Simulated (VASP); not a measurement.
**Gap of CuI (Marshite), level by level**

Wanted: bands and gap of CuI (Marshite) from one functional after another. The levels: LDA, PBE, r2SCAN, TB-mBJ, BLYP, HSE06, PBE-EpsX, PBE0, HSE03, r2SCAN0, PBE + SOC, HSE06 + SOC and TB-mBJ + SOC. LASPH is on for some levels and off for others; the table marks which. The start is a cell from a database of measured crystal structures.

Program: VASP 6.6.1. Level of theory: LDA; plane waves and PAW (Cu, I), in the first sound run; inputs show where later runs differ. Results are calculated unless marked as measured.

The database entry behind the starting cell differs from later determinations by our own check (about 0.15 % long (mineral sample)), so it need not match the best structure at ambient conditions.

### 1. The starting structure

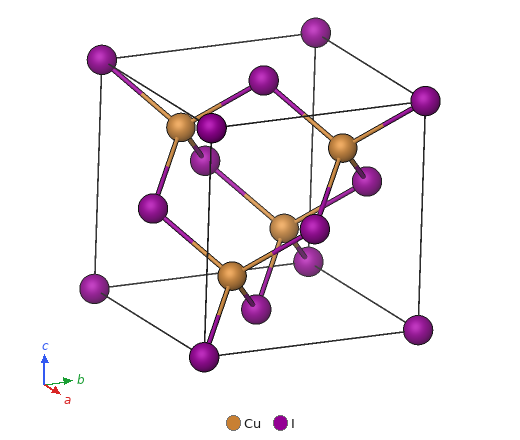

Start, viewed slightly off an axis; copper orange, iodine purple. This picture shows the conventional cell, with its axes. Bonds to atoms that aren't drawn are left out. Some periodic images of atoms are drawn too.

Coordinates:

```cif
data_structure
_symmetry_space_group_name_H-M 'F-43m'
_symmetry_Int_Tables_number 216
_cell_length_a 6.0630
_cell_length_b 6.0630
_cell_length_c 6.0630
_cell_angle_alpha 90.000
_cell_angle_beta 90.000
_cell_angle_gamma 90.000
_cell_volume 222.88
loop_
_atom_site_label
_atom_site_type_symbol
_atom_site_symmetry_multiplicity
_atom_site_Wyckoff_symbol
_atom_site_fract_x
_atom_site_fract_y
_atom_site_fract_z
_atom_site_occupancy
Cu1 Cu 4 d 0.25000 0.25000 0.75000 1
I1 I 4 a 0.00000 0.00000 0.00000 1
```

### 2. Bands with LDA, k 4×4×4

The mesh alone shows little of the dispersion and can miss band extrema, so KPOINTS_OPT adds a path through the symmetry points after the self-consistent cycle. LDA, the lowest rung, knows the local density alone.

Contents of INCAR:

```
SYSTEM = CuI
PREC = Accurate
ENCUT = 400
EDIFF = 1E-06
NELM = 100
ISMEAR = 0
SIGMA = 0.02
LREAL = .FALSE.
ALGO = Normal
GGA = CA
NBANDS = 21
LORBIT = 11
LWAVE = .FALSE.
LCHARG = .FALSE.
KPAR = 4
```

Contents of POSCAR:

```
CuI
1.0
    0.0000000000      3.0315000000      3.0315000000
    3.0315000000      0.0000000000      3.0315000000
    3.0315000000      3.0315000000      0.0000000000
Cu I
1 1
Direct
    0.2500000000      0.2500000000      0.2500000000
    0.0000000000      0.0000000000      0.0000000000
```

Contents of KPOINTS:

```
Automatic mesh
0
Gamma
4 4 4
0 0 0
```

Contents of KPOINTS_OPT:

```
Line mode
16
Line-mode
Reciprocal
  0.00000000   0.00000000   0.00000000 GAMMA
  0.50000000   0.00000000   0.50000000 X

  0.50000000   0.00000000   0.50000000 X
  0.50000000   0.25000000   0.75000000 W

  0.50000000   0.25000000   0.75000000 W
  0.37500000   0.37500000   0.75000000 K

  0.37500000   0.37500000   0.75000000 K
  0.00000000   0.00000000   0.00000000 GAMMA

  0.00000000   0.00000000   0.00000000 GAMMA
  0.50000000   0.50000000   0.50000000 L

  0.50000000   0.50000000   0.50000000 L
  0.62500000   0.25000000   0.62500000 U

  0.62500000   0.25000000   0.62500000 U
  0.50000000   0.25000000   0.75000000 W

  0.50000000   0.25000000   0.75000000 W
  0.50000000   0.50000000   0.50000000 L

  0.50000000   0.50000000   0.50000000 L
  0.37500000   0.37500000   0.75000000 K

  0.62500000   0.25000000   0.62500000 U
  0.50000000   0.00000000   0.50000000 X
```

Potentials, in the order of the species: Cu and I (PBE family, release 64).

Launch:

```sh
$ mpirun -np 4 vasp_std
```

Numbers of over 12 decimals in the logs are rounded to 6 here.

Output:

```text
[banner, memory and clock lines left out]
running    4 mpi-ranks, on    1 nodes
 distrk:  each k-point on    1 cores,    4 groups
 distr:  one band on    1 cores,    1 groups

 POSCAR found type information on POSCAR CuI
 POSCAR found :  2 types and       2 ions
|                                                                             |
|               ----> ADVICE to this user running VASP <----                  |
|                                                                             |
|     You enforced a specific xc type in the INCAR file but a different       |
|     [... a line on the potential file left out ...]
|     I HOPE YOU KNOW WHAT YOU ARE DOING!                                     |
|                                                                             |

 LDA part: xc-table for (Slater(with rela. corr.)+CA(PZ))
 , standard interpolation
 POSCAR, INCAR and KPOINTS ok, starting setup
 FFT: planning ... GRIDC
 FFT: planning ... GRID_SOFT
 FFT: planning ... GRID
 WAVECAR not read
 entering main loop
       N       E                     dE             d eps       ncg     rms          rms(c)
DAV:   1     0.926000300290E+02    0.92600E+02   -0.59758E+03   336   0.737E+02
DAV:   2     0.346069012783E+00   -0.92254E+02   -0.81346E+02   356   0.184E+02
DAV:   3    -0.706128189539E+01   -0.74074E+01   -0.72639E+01   417   0.563E+01
DAV:   4    -0.724159124449E+01   -0.18031E+00   -0.18008E+00   406   0.778E+00
DAV:   5    -0.725024101547E+01   -0.86498E-02   -0.86489E-02   508   0.197E+00    0.561E+00
DAV:   6    -0.715055269959E+01    0.99688E-01   -0.31888E+00   396   0.413E+01    0.381E+00
DAV:   7    -0.691453885879E+01    0.23601E+00   -0.73950E-01   401   0.251E+01    0.144E+00
DAV:   8    -0.691276418239E+01    0.17747E-02   -0.44032E-02   536   0.328E+00    0.499E-01
DAV:   9    -0.690960259449E+01    0.31616E-02   -0.81800E-03   465   0.209E+00    0.217E-01
DAV:  10    -0.690962529713E+01   -0.22703E-04   -0.34063E-04   414   0.933E-02    0.170E-01
DAV:  11    -0.690948713941E+01    0.13816E-03   -0.34972E-04   465   0.530E-01    0.116E-02
DAV:  12    -0.690949381996E+01   -0.66805E-05   -0.54070E-05   502   0.552E-02    0.283E-02
DAV:  13    -0.690949272571E+01    0.10942E-05   -0.10126E-06   404   0.170E-02    0.829E-03
DAV:  14    -0.690949222392E+01    0.50180E-06   -0.93616E-07   258   0.249E-02
   1 F= -.69094922E+01 E0= -.69094922E+01  d E =-.241400E-27
 Start KPOINTS_OPT (optional k-point list driver)
k-point batch [1-8\160]
       N       E                     dE             ncg
DAV:   1     0.972624644937E+03    0.48691E+02      341
DAV:   2     0.172776330321E+03   -0.79985E+03      356
DAV:   3     0.107065241944E+03   -0.65711E+02      381
DAV:   4     0.105163455848E+03   -0.19018E+01      409
DAV:   5     0.105079680742E+03   -0.83775E-01      494
DAV:   6     0.105077522455E+03   -0.21583E-02      438
DAV:   7     0.105077488767E+03   -0.33688E-04      494
DAV:   8     0.105077488100E+03   -0.66725E-06      302
[...]
k-point batch [153-160\160]
       N       E                     dE             ncg
DAV:   1     0.824026698312E+03   -0.37076E+04      341
DAV:   2     0.948305381589E+02   -0.72920E+03      361
DAV:   3     0.301387879426E+02   -0.64692E+02      467
DAV:   4     0.287416520191E+02   -0.13971E+01      430
DAV:   5     0.286800206786E+02   -0.61631E-01      494
DAV:   6     0.286788429073E+02   -0.11778E-02      443
DAV:   7     0.286787962384E+02   -0.46669E-04      492
DAV:   8     0.286787960738E+02   -0.16454E-06      363
```

Elapsed: 8 s, on 4 MPI ranks of Intel Xeon 6975P-C (Granite Rapids), shared host; peak memory 0.56 GiB.

Lines that name or quote the potential files are left out of all logs, and their timing lines are given in words.

Parts of OUTCAR (step 2):

```text
ion  position               nearest neighbor table
   1  0.250  0.250  0.250-   2 2.63   2 2.63   2 2.63   2 2.63
   2  0.000  0.000  0.000-   1 2.63   1 2.63   1 2.63   1 2.63

  LATTYP: Found a face centered cubic cell.
 ALAT       =     6.0630000000

 Subroutine GETGRP returns: Found 24 space group operations
 (whereof 24 operations were pure point group operations)

The static configuration has the point symmetry T_d .

 Found      8 irreducible k-points:

   k-points           NKPTS =      8   k-points in BZ     NKDIM =      8   number of bands    NBANDS=     21

   dimension x,y,z NGX =    28 NGY =   28 NGZ =   28
   dimension x,y,z NGXF=    56 NGYF=   56 NGZF=   56

   ENCUT  =  400.0 eV  29.40 Ry    5.42 a.u.   6.99  6.99  6.99*2*pi/ulx,y,z

   NELECT =      18.0000    total number of electrons

 k-points in reciprocal lattice and weights: Automatic mesh
   0.00000000  0.00000000  0.00000000       0.016
   0.25000000  0.00000000  0.00000000       0.125
   0.50000000  0.00000000  0.00000000       0.062
   0.25000000  0.25000000  0.00000000       0.094
   0.50000000  0.25000000  0.00000000       0.375
  -0.25000000  0.25000000  0.00000000       0.188
   0.50000000  0.50000000  0.00000000       0.047
  -0.25000000  0.50000000  0.25000000       0.094

 average (electrostatic) potential at core
       1 -65.5698       2 -92.2465

 E-fermi :   4.2421

 k-point     1 :       0.0000    0.0000    0.0000
  band No.  band energies     occupation
    ...
      5       2.1657      2.00000
      6       2.1657      2.00000
      7       4.0924      2.00000
      8       4.0924      2.00000
      9       4.0924      2.00000
     10       5.0702      0.00000
     11       8.9281      0.00000
     12       8.9281      0.00000
     13       8.9281      0.00000
     14      12.0551      0.00000
    ...

 k-point     2 :       0.2500    0.0000    0.0000
  band No.  band energies     occupation
    ...
      5       2.1562      2.00000
      6       2.1562      2.00000
      7       2.7551      2.00000
      8       3.7105      2.00000
      9       3.7105      2.00000
     10       6.2505      0.00000
     11       9.4636      0.00000
     12       9.4825      0.00000
     13       9.4825      0.00000
     14      12.8093      0.00000
    ...

 k-point     3 :       0.5000    0.0000    0.0000
  band No.  band energies     occupation
    ...
      5       2.1927      2.00000
      6       2.1927      2.00000
      7       2.2386      2.00000
      8       3.3645      2.00000
      9       3.3645      2.00000
     10       6.1365      0.00000
     11       9.4625      0.00000
     12       9.4625      0.00000
     13      11.3227      0.00000
     14      13.0384      0.00000
    ...

  Total       -1.4297517     -1.4297517     -1.4297517      0.0000000      0.0000000      0.0000000
  in kB      -41.1119878    -41.1119878    -41.1119878      0.0000000      0.0000000      0.0000000
  external PRESSURE =     -41.1119878 kB  Pullay stress =       0.0000000 kB

  energy-cutoff  :      400.00
  volume of cell :       55.72
      direct lattice vectors                 reciprocal lattice vectors
     0.000000000  3.031500000  3.031500000    -0.164934851  0.164934851  0.164934851
     3.031500000  0.000000000  3.031500000     0.164934851 -0.164934851  0.164934851
     3.031500000  3.031500000  0.000000000     0.164934851  0.164934851 -0.164934851

 POSITION                                       TOTAL-FORCE (eV/Angst)
 -----------------------------------------------------------------------------------
      1.51575      1.51575      1.51575        -0.000000     -0.000000     -0.000000
      0.00000      0.00000      0.00000         0.000000      0.000000      0.000000
 -----------------------------------------------------------------------------------
    total drift:                                0.000001      0.000001      0.000001

  FREE ENERGIE OF THE ION-ELECTRON SYSTEM (eV)
  ---------------------------------------------------
  free  energy   TOTEN  =        -6.9094922239 eV

  energy  without entropy=       -6.9094922239  energy(sigma->0) =       -6.90949222

 total charge
# of ion       s       p       d       tot
------------------------------------------
    1        0.336   0.269   9.339   9.944
    2        1.492   2.739   0.052   4.283
--------------------------------------------------
tot          1.828   3.009   9.391  14.227

[... 3 further parts left out ...]
```

Spin-orbit coupling is off here; with elements this heavy it splits and shifts levels by tenths of an eV or more. The PAW data sets were made with PBE, though LDA sets exist; this is a small mismatch. At this level the cell is under a tension of 4.1 GPa, so at these settings it is away from equilibrium.

Numbers from this step:

* SCF cycles: 14
* electrons: 18
* bands: 21
* irreducible k-points: 8
* symmetry operations: 24
* free energy (TOTEN): -6.909 eV
* Fermi energy: 4.242 eV
* pressure: -4.111 GPa
* metallic: no
* least gap on mesh and path: 0.9776 eV
* least direct gap on mesh and path: 0.9777 eV
* valence top at k: 0, 0, 0
* conduction bottom at k: 0, 0, 0
* least direct gap at k: 0, 0, 0

The electronic bands at the labelled points (eV, zero at the valence-band top; v1 is the highest filled band, c1 the lowest empty one):

```
    point     v4     v3     v2     v1    c1    c2    c3    c4
        Γ  -1.93   0.00   0.00   0.00  0.98  4.84  4.84  4.84
        X  -1.87  -1.84  -1.55  -1.55  2.59  2.82  9.03  9.69
        W  -1.97  -1.85  -1.68  -1.32  4.47  4.57  5.93  6.26
        K  -1.90  -1.78  -1.58  -1.29  3.00  4.56  7.42  7.81
        Γ  -1.93   0.00   0.00   0.00  0.98  4.84  4.84  4.84
        L  -1.90  -1.85  -0.73  -0.73  2.04  5.37  5.37  7.23
        U  -1.90  -1.78  -1.58  -1.29  3.00  4.56  7.42  7.81
        W  -1.97  -1.85  -1.68  -1.32  4.47  4.57  5.93  6.26
        L  -1.90  -1.85  -0.73  -0.73  2.04  5.37  5.37  7.23
        K  -1.90  -1.78  -1.58  -1.29  3.00  4.56  7.42  7.81
jump to U  -1.90  -1.78  -1.58  -1.29  3.00  4.56  7.42  7.81
        X  -1.87  -1.84  -1.55  -1.55  2.59  2.82  9.03  9.69
```

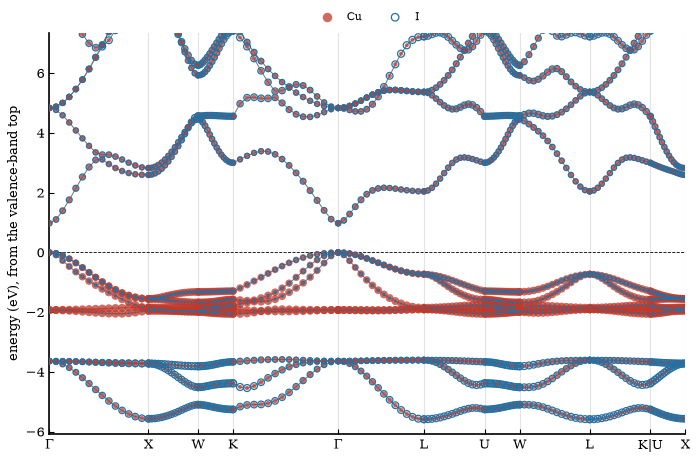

Electronic bands along the path; dots are coloured as in the legend, and their area grows with the weight.

The gap is 0.98 eV, direct at Γ.

### 3. Bands with PBE, k 4×4×4

This step: PBE; plane waves and PAW (Cu, I) (VASP 6.6.1).

PBE, the usual starting point, adds the gradient of the density.

INCAR: that of step 2 with these lines changed.

```diff
@@ -9,3 +9,3 @@
 ALGO = Normal
-GGA = CA
+GGA = PE
 NBANDS = 21
```

POSCAR is that of step 2.

KPOINTS is that of step 2.

KPOINTS_OPT is that of step 2.

Launch:

```sh
$ mpirun -np 4 vasp_std
```

Output:

```text
[banner, memory and clock lines left out]
running    4 mpi-ranks, on    1 nodes
 distrk:  each k-point on    1 cores,    4 groups
 distr:  one band on    1 cores,    1 groups

 POSCAR found type information on POSCAR CuI
 POSCAR found :  2 types and       2 ions
 LDA part: xc-table for (Slater+PW92), standard interpolation
 POSCAR, INCAR and KPOINTS ok, starting setup
 FFT: planning ... GRIDC
 FFT: planning ... GRID_SOFT
 FFT: planning ... GRID
 WAVECAR not read
 entering main loop
       N       E                     dE             d eps       ncg     rms          rms(c)
DAV:   1     0.946721522217E+02    0.94672E+02   -0.59893E+03   336   0.739E+02
DAV:   2     0.187033038372E+01   -0.92802E+02   -0.81726E+02   356   0.185E+02
DAV:   3    -0.555402291429E+01   -0.74244E+01   -0.72869E+01   417   0.562E+01
DAV:   4    -0.573361584277E+01   -0.17959E+00   -0.17939E+00   406   0.786E+00
DAV:   5    -0.574241665613E+01   -0.88008E-02   -0.87999E-02   508   0.199E+00    0.500E+00
DAV:   6    -0.566773533438E+01    0.74681E-01   -0.19072E+00   406   0.324E+01    0.339E+00
DAV:   7    -0.552786716946E+01    0.13987E+00   -0.47918E-01   396   0.193E+01    0.162E+00
DAV:   8    -0.552845028030E+01   -0.58311E-03   -0.24933E-02   520   0.159E+00    0.351E-01
DAV:   9    -0.552701650611E+01    0.14338E-02   -0.46412E-03   430   0.172E+00    0.995E-02
DAV:  10    -0.552720021876E+01   -0.18371E-03   -0.38597E-04   381   0.104E-01    0.144E-02
DAV:  11    -0.552721433823E+01   -0.14119E-04   -0.34933E-05   451   0.110E-01    0.156E-02
DAV:  12    -0.552721619853E+01   -0.18603E-05   -0.87342E-06   437   0.478E-02    0.329E-03
DAV:  13    -0.552721655537E+01   -0.35684E-06   -0.35721E-07   355   0.822E-03
   1 F= -.55272166E+01 E0= -.55272166E+01  d E =-.142368E-33
 Start KPOINTS_OPT (optional k-point list driver)
k-point batch [1-8\160]
       N       E                     dE             ncg
DAV:   1     0.102788718567E+04    0.10395E+03      341
DAV:   2     0.225646322555E+03   -0.80224E+03      356
DAV:   3     0.160351799701E+03   -0.65295E+02      381
DAV:   4     0.158453568289E+03   -0.18982E+01      409
DAV:   5     0.158368273761E+03   -0.85295E-01      486
DAV:   6     0.158365851983E+03   -0.24218E-02      446
DAV:   7     0.158365808621E+03   -0.43362E-04      486
DAV:   8     0.158365807775E+03   -0.84536E-06      313
[...]
k-point batch [153-160\160]
       N       E                     dE             ncg
DAV:   1     0.881309107818E+03   -0.36504E+04      341
DAV:   2     0.148669546661E+03   -0.73264E+03      361
DAV:   3     0.846431359620E+02   -0.64026E+02      448
DAV:   4     0.831167188560E+02   -0.15264E+01      414
DAV:   5     0.830445888550E+02   -0.72130E-01      510
DAV:   6     0.830437700438E+02   -0.81881E-03      430
DAV:   7     0.830437602272E+02   -0.98166E-05      500
DAV:   8     0.830437601612E+02   -0.65950E-07      345
```

The job ended after 8.2 s (4 MPI ranks; peak memory 0.59 GiB; 31 s of CPU time).

OUTCAR, selected parts (step 3):

```text
The static configuration has the point symmetry T_d .

 Found      8 irreducible k-points:

   NELECT =      18.0000    total number of electrons

 E-fermi :   4.6138

 k-point     1 :       0.0000    0.0000    0.0000
  band No.  band energies     occupation
    ...
      5       2.5885      2.00000
      6       2.5885      2.00000
      7       4.4460      2.00000
      8       4.4460      2.00000
      9       4.4460      2.00000
     10       5.5822      0.00000
     11       9.3072      0.00000
     12       9.3072      0.00000
     13       9.3073      0.00000
     14      12.6206      0.00000
    ...

 k-point     2 :       0.2500    0.0000    0.0000
  band No.  band energies     occupation
    ...
      5       2.5794      2.00000
      6       2.5794      2.00000
      7       3.1689      2.00000
      8       4.0746      2.00000
      9       4.0746      2.00000
     10       6.7122      0.00000
     11       9.8589      0.00000
     12       9.8590      0.00000
     13       9.9171      0.00000
     14      13.1599      0.00000
    ...

  Total        0.1412862      0.1412862      0.1412862     -0.0000000      0.0000000      0.0000000
  in kB        4.0626321      4.0626321      4.0626321     -0.0000000      0.0000000      0.0000000
  external PRESSURE =       4.0626321 kB  Pullay stress =       0.0000000 kB

 POSITION                                       TOTAL-FORCE (eV/Angst)
 -----------------------------------------------------------------------------------
      1.51575      1.51575      1.51575        -0.000000     -0.000000     -0.000000
      0.00000      0.00000      0.00000         0.000000      0.000000      0.000000
 -----------------------------------------------------------------------------------
    total drift:                                0.000004      0.000004      0.000004

  FREE ENERGIE OF THE ION-ELECTRON SYSTEM (eV)
  ---------------------------------------------------
  free  energy   TOTEN  =        -5.5272165554 eV

  energy  without entropy=       -5.5272165554  energy(sigma->0) =       -5.52721656

 total charge
# of ion       s       p       d       tot
------------------------------------------
    1        0.323   0.261   9.335   9.920
    2        1.490   2.771   0.053   4.313
--------------------------------------------------
tot          1.813   3.032   9.388  14.233

[... 8 parts as in an earlier step ...]

[... 5 further parts left out ...]
```

Numbers from this step:

| Property | Result |
| --- | --- |
| SCF cycles | 13 |
| free energy (TOTEN) | -5.527 eV |
| Fermi energy | 4.614 eV |
| pressure | 0.4063 GPa |
| least gap on mesh and path | 1.136 eV |
| least direct gap on mesh and path | 1.136 eV |

The electronic bands at the labelled points (eV, zero at the valence-band top; v1 is the highest filled band, c1 the lowest empty one):

```
    point     v4     v3     v2     v1    c1    c2    c3    c4
        Γ  -1.86   0.00   0.00   0.00  1.14  4.86  4.86  4.86
        X  -1.80  -1.77  -1.50  -1.50  2.71  2.90  9.19  9.75
        W  -1.90  -1.78  -1.61  -1.26  4.49  4.65  6.01  6.36
        K  -1.83  -1.72  -1.51  -1.25  3.09  4.61  7.52  7.83
        Γ  -1.86   0.00   0.00   0.00  1.14  4.86  4.86  4.86
        L  -1.83  -1.78  -0.71  -0.71  2.15  5.40  5.40  7.40
        U  -1.83  -1.72  -1.51  -1.25  3.09  4.61  7.52  7.83
        W  -1.90  -1.78  -1.61  -1.26  4.49  4.65  6.01  6.36
        L  -1.83  -1.78  -0.71  -0.71  2.15  5.40  5.40  7.40
        K  -1.83  -1.72  -1.51  -1.25  3.09  4.61  7.52  7.83
jump to U  -1.83  -1.72  -1.51  -1.25  3.09  4.61  7.52  7.83
        X  -1.80  -1.77  -1.50  -1.50  2.71  2.90  9.19  9.75
```

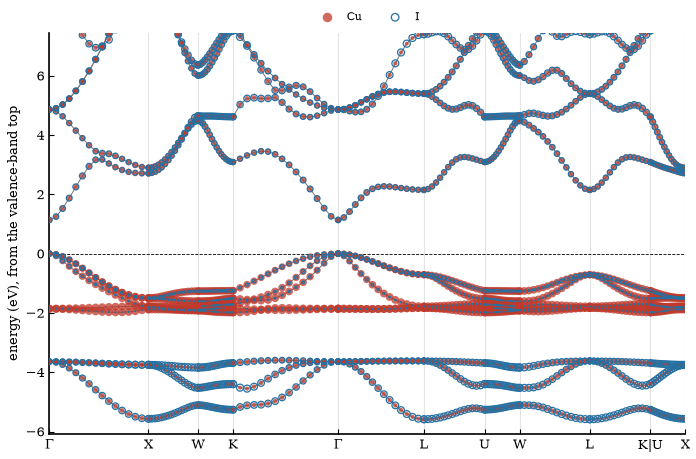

Electronic bands along the path; dots are coloured as in the legend, and their area grows with the weight.

The gap is 1.14 eV, direct at Γ. Against LDA that is +0.16 eV; the cost is about the same.

[end of part 1 of 6]

[Lines on the potential files, build, host, timing and source positions are cut from VASP's logs without a mark.]

[Logs are printed without paths, hosts, clocks, repeated set-up lines and the standing remarks that a program may print on its own settings, such as how far it seeks lower states.]

[Hosts, paths, dates, database ids (printed as entryN), source tags and the programs' standing remarks are cut or masked in the printed files.]

[A measured line is paired with the nearest computed mode of its activity, which favours agreement.]

[In band tables of VASP the shares of atoms and orbitals are scaled to a sum of 1 inside the atoms' spheres.]
